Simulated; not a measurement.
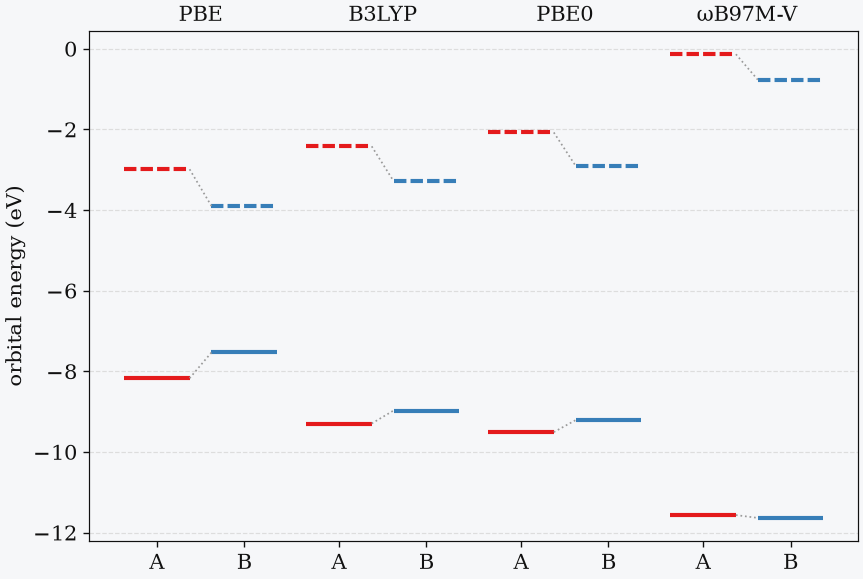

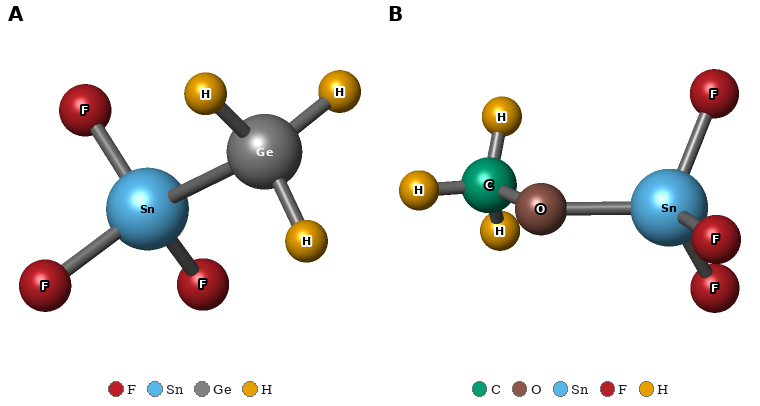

One change: A, SnGeH₃F₃ (SMILES [F][Sn]([F])([F])[GeH3]), becomes B, CH₃F₃OSn (SMILES C[O][Sn]([F])([F])[F]). GeH₃ on Sn is replaced by CH₃O (bound through O). HOMO (solid) and LUMO (dashed) computed in def2-TZVPP at PBE0-D4/def2-TZVP geometries, both minima by their frequencies, gas phase.

Q: What does the change do to HOMO and LUMO?

A: PBE: the HOMO rises by 0.64 eV, the LUMO falls by 0.91 eV, and the separation goes from 5.18 to 3.63 eV. B3LYP: the HOMO rises by 0.32 eV, the LUMO falls by 0.86 eV, and the separation goes from 6.88 to 5.69 eV. PBE0: the HOMO rises by 0.30 eV, the LUMO falls by 0.83 eV, and the separation goes from 7.43 to 6.31 eV. ωB97M-V: the HOMO falls by 0.07 eV, the LUMO falls by 0.63 eV, and the separation goes from 11.43 to 10.87 eV.

Q: Do the functionals agree on the effect?

A: Not on every direction; the HOMO shift lies between −0.07 and 0.64 eV and the LUMO shift between −0.91 and −0.63 eV, while the separations themselves differ by up to 7.2 eV between functionals.

Known limits of this run: core potentials past krypton; spin-orbit coupling is left out, and with Sn it can shift these values.
